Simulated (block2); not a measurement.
# BH2F (SMILES BF) at DMRG/ANO-RCC-MB

What is the vertical ionisation energy of BH2F at DMRG/ANO-RCC-MB? 

Program for the calculation: block2 0.5.4.

3 further runs of the same task are left out: 3 set aside as unsound or not needed.

## (1) The structure to begin with

BH2F has 4 atoms, charge 0, and is taken as a singlet. SMILES: `BF`. The shape is that of a PBE0-D4/def2-TZVP optimisation.

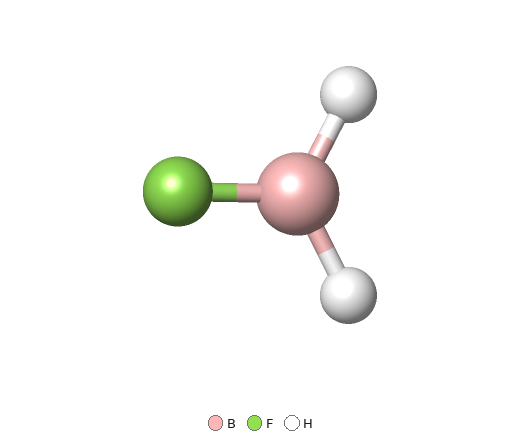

The structure, seen from a chosen angle (boron pink, fluorine green, hydrogen white).

## (2) The energy at DMRG/ANO-RCC-MB

Contents of prepare.py:

```python
from pyscf import ao2mo, cc, dft, gto, mcscf, mp, scf
from pyscf.tools import fcidump

mol = gto.M(atom="""
B
F 1 1.31676
H 1 1.19744 2 117.81998
H 1 1.197502 3 124.37076 2 179.9978
""", basis="ano-rcc-mb", spin=0, verbose=3)
print("nao                           : %d" % (mol.nao))
mf = scf.RHF(mol)
mf.conv_tol = 1e-10
mf.max_cycle = 200
mf.kernel()
if not mf.converged:
    mf = mf.newton().run(mf.mo_coeff, mf.mo_occ)
print("E(HF)                         : %.10f" % (mf.e_tot))
# MP2, CCSD and CCSD(T) with the same frozen core
ref = mf
pt = mp.MP2(ref, frozen=2).run()
mycc = cc.CCSD(ref, frozen=2)
mycc.max_cycle = 150
mycc.kernel()
print(f"MP2 total energy              : {pt.e_tot:.10f}")
if mycc.converged:
    print("E(CCSD)                       : %.10f" % (mycc.e_tot))
    print(f"CCSD(T) total energy          : {mycc.e_tot + mycc.ccsd_t():.10f}")
    print("T1                            : %.4f" % (mycc.get_t1_diagnostic()))
# a few density functionals on the same geometry and basis
ks = dft.RKS(mol, xc="lda,vwn5").set(conv_tol=1e-9, verbose=3).run()
if ks.converged:
    print("E(SVWN5)                      : %.8f" % (ks.e_tot))
ks = dft.RKS(mol, xc="hse06").set(conv_tol=1e-9, verbose=3).run()
if ks.converged:
    print("E(HSE06)                      : %.8f" % (ks.e_tot))
ks = dft.RKS(mol, xc="camb3lyp").set(conv_tol=1e-9, verbose=3).run()
if ks.converged:
    print("E(CAM-B3LYP)                  : %.8f" % (ks.e_tot))
ks = dft.RKS(mol, xc="wb97x").set(conv_tol=1e-9, verbose=3).run()
if ks.converged:
    print(f"E(wB97X)                      : {ks.e_tot:.8f}")
# rotate to MP2 natural orbitals
occ_no, mo = mcscf.addons.make_natural_orbitals(mp.MP2(mf, frozen=2).run())
mf.mo_coeff = mo
# FCIDUMP for the DMRG program
cas = mcscf.CASCI(mf, 10, 12)
h1, ecore = cas.get_h1eff()
fcidump.from_integrals("FCIDUMP", h1, cas.get_h2eff(), 10, 12, nuc=ecore, ms=0)
# FCI check
ci = mcscf.CASCI(mf, 10, (6, 6))
ci.fix_spin_(ss=0)
ci.fcisolver.conv_tol = 1e-10
ci.fcisolver.max_cycle = 200
ci.kernel()
print("E(FCI)                        : %.10f" % (ci.e_tot))
```

Contents of dmrg.conf:

```
sym c1
orbitals FCIDUMP
nelec 12
spin 0
irrep 1
occ 2 2 2 2 2 2 0 0 0 0
cbias 0.3
schedule
0 25 1E-07 1E-04
3 50 1E-07 1E-04
5 100 1E-07 1E-05
7 100 1E-08 0.0
end
maxiter 13
sweep_tol 1E-06
fiedler
mem 1g
num_thrds 1
prefix ./tmp
outputlevel 1
onepdm
```

On the command line:

```bash
$ python prepare.py && block2main dmrg.conf
```

The program printed:

```text
$ python prepare.py
nao                           : 12
converged SCF energy = -125.219521251143
E(HF)                         : -125.2195212511
E(RMP2) = -125.270433848421  E_corr = -0.0509125972774592
E(SCS-RMP2) = -125.273913649368  E_corr = -0.0543923982250891
E(CCSD) = -125.2842660963802  E_corr = -0.06474484523684423
MP2 total energy              : -125.2704338484
E(CCSD)                       : -125.2842660964
CCSD(T) correction = -0.00301379876878213
CCSD(T) total energy          : -125.2872798951
T1                            : 0.0170
converged SCF energy = -124.894703779509
E(SVWN5)                      : -124.89470378
converged SCF energy = -125.714453504274
E(HSE06)                      : -125.71445350
converged SCF energy = -125.798441043156
E(CAM-B3LYP)                  : -125.79844104
converged SCF energy = -125.810588179736
E(wB97X)                      : -125.81058818
E(RMP2) = -125.270433848421  E_corr = -0.0509125972774592
E(SCS-RMP2) = -125.273913649368  E_corr = -0.0543923982250891
CASCI E = -125.287546709135  E(CI) = -42.6138608314489  S^2 = 0.0000000
E(FCI)                        : -125.2875467091

$ block2main dmrg.conf

********************************** INPUT START **********************************
sym                                                             c1
orbitals                                                   FCIDUMP
nelec                                                           12
spin                                                             0
irrep                                                            1
occ                                            2 2 2 2 2 2 0 0 0 0
cbias                                                          0.3
maxiter                                                         13
sweep_tol                                                    1E-06
fiedler
mem                                                             1g
num_thrds                                                        1
prefix                                                       ./tmp
outputlevel                                                      1
onepdm
schedule                  Sweep   0-   2 : Mmps =    25 Noise =    0.0001 DavTol =     1e-07
                          Sweep   3-   4 : Mmps =    50 Noise =    0.0001 DavTol =     1e-07
                          Sweep   5-   6 : Mmps =   100 Noise =     1e-05 DavTol =     1e-07
                          Sweep   7-  12 : Mmps =   100 Noise =         0 DavTol =     1e-08
********************************** INPUT END   **********************************

SPIN ADAPTED - REAL DOMAIN - DOUBLE PREC
qc mpo type =  QCTypes.Conventional
 UseMainStack = 0 MinDiskUsage = 1 MinMemUsage = 0 IBuf = 0 OBuf = 0
 FPCompression: prec = 1.00e-16 chunk = 1024
 IMain = 0 B / 66.8 MB DMain = 0 B / 343 MB ISeco = 0 B / 28.6 MB DSeco = 0 B / 515 MB
 OpenMP = 1 TBB = 0 BLIS = 0 MKL = GNU 2024.0.2 SeqType = Tasked AlignType = None MKLIntLen = 4
 THREADING = 2 layers : Global | Operator BatchedGEMM
 NUMBER : Global = 1 Operator = 1 Quanta = 0 MKL = 1
 COMPLEX = 1 SINGLE-PREC = 1 KSYMM = 0
using fiedler reorder =  [9 8 3 2 7 4 6 1 0 5]
read integral finished 0.005642707925289869
integral sym error =            0
MinMPOMemUsage =  False
MPS =  CCRRRRRRRR 0 2 < N=12 S=0 PG=0 >
GS INIT MPS BOND DIMS =       1     3    10    31    30    31    30    31    10     3     1
pre-mpo memory usage =  168 MB
build mpo start ...
build mpo finished ... Tread = 0.000 Twrite = 0.000 T = 0.004
simpl mpo start ...
simpl mpo finished ... Tread = 0.000 Twrite = 0.000 T = 0.012
GS MPO BOND DIMS =      15    22    33    48    67    48    33    22    15     1
build 1pdm mpo 0.042958646081388
build identity mpo 0.0437282279599458
memory usage =  175 MB
para mpo finished 0.04413551208563149
env init finished 0.05981797305867076

Sweep =    0 | Direction =  forward | Bond dimension =   25 | Noise =  1.00e-04 | Dav threshold =  1.00e-07
Time elapsed =      0.078 | E =    -125.2385874356 | DW = 1.66467e-05

Sweep =    1 | Direction = backward | Bond dimension =   25 | Noise =  1.00e-04 | Dav threshold =  1.00e-07
Time elapsed =      0.137 | E =    -125.2869268366 | DE = -4.83e-02 | DW = 4.22750e-05

Sweep =    2 | Direction =  forward | Bond dimension =   25 | Noise =  1.00e-04 | Dav threshold =  1.00e-07
Time elapsed =      0.194 | E =    -125.2872978655 | DE = -3.71e-04 | DW = 4.00280e-05

Sweep =    3 | Direction = backward | Bond dimension =   50 | Noise =  1.00e-04 | Dav threshold =  1.00e-07
Time elapsed =      0.269 | E =    -125.2875096539 | DE = -2.12e-04 | DW = 5.21773e-06

Sweep =    4 | Direction =  forward | Bond dimension =   50 | Noise =  1.00e-04 | Dav threshold =  1.00e-07
Time elapsed =      0.355 | E =    -125.2875327310 | DE = -2.31e-05 | DW = 6.26417e-06

Sweep =    5 | Direction = backward | Bond dimension =  100 | Noise =  1.00e-05 | Dav threshold =  1.00e-07
Time elapsed =      0.504 | E =    -125.2875462627 | DE = -1.35e-05 | DW = 6.41292e-08

Sweep =    6 | Direction =  forward | Bond dimension =  100 | Noise =  1.00e-05 | Dav threshold =  1.00e-07
Time elapsed =      0.675 | E =    -125.2875465593 | DE = -2.97e-07 | DW = 8.70436e-08

Sweep =    7 | Direction = backward | Bond dimension =  100 | Noise =  0.00e+00 | Dav threshold =  1.00e-08
Time elapsed =      0.810 | E =    -125.2875466601 | DE = -1.01e-07 | DW = 2.19001e-08

Final canonical form =  CRRRRRRRRR 0
DMRG Energy = -125.287546660099053
npdm string = ['(C+D)0']

Build NPDM MPO | Nsites =    10 | Nmaxops =  2 | SymbolFree = T | Cutoff = 0.00e+00
 Site =     0 /    10 .. L =        4 R =        1 M =            0 Tmid = 0.000 T = 0.000
 Site =     1 /    10 .. L =        4 R =       19 M =           19 Tmid = 0.000 T = 0.000
 Site =     2 /    10 .. L =        4 R =       17 M =           17 Tmid = 0.000 T = 0.000
 Site =     3 /    10 .. L =        4 R =       15 M =           15 Tmid = 0.000 T = 0.000
 Site =     4 /    10 .. L =        4 R =       13 M =           13 Tmid = 0.000 T = 0.000
 Site =     5 /    10 .. L =        4 R =       11 M =           11 Tmid = 0.000 T = 0.000
 Site =     6 /    10 .. L =        4 R =        9 M =            9 Tmid = 0.000 T = 0.000
 Site =     7 /    10 .. L =        4 R =        7 M =            7 Tmid = 0.000 T = 0.000
 Site =     8 /    10 .. L =        4 R =        5 M =            5 Tmid = 0.000 T = 0.000
 Site =     9 /    10 .. L =        1 R =        4 M =            4 Tmid = 0.000 T = 0.000
Ttotal =      0.000

Expectation | Direction =  forward | BRA bond dimension =  100 | KET bond dimension =  100
Time elapsed =      0.026
NPDM Sorting | Nsites =    10 | Nmaxops =  2 | DotSite = 2 | SymbolFree = T | Compressed = T | LowMem = F | Mem = 800 B
Ttotal =      0.000

DMRG OCC =   2.000 1.996 1.984 1.980 1.978 1.972 0.033 0.023 0.018 0.018
```

Wall time 10 s (1 thread of Intel Xeon Platinum 8488C (Sapphire Rapids), shared host); peak memory 0.2 GiB.

(Continued in part 2 of 2.)
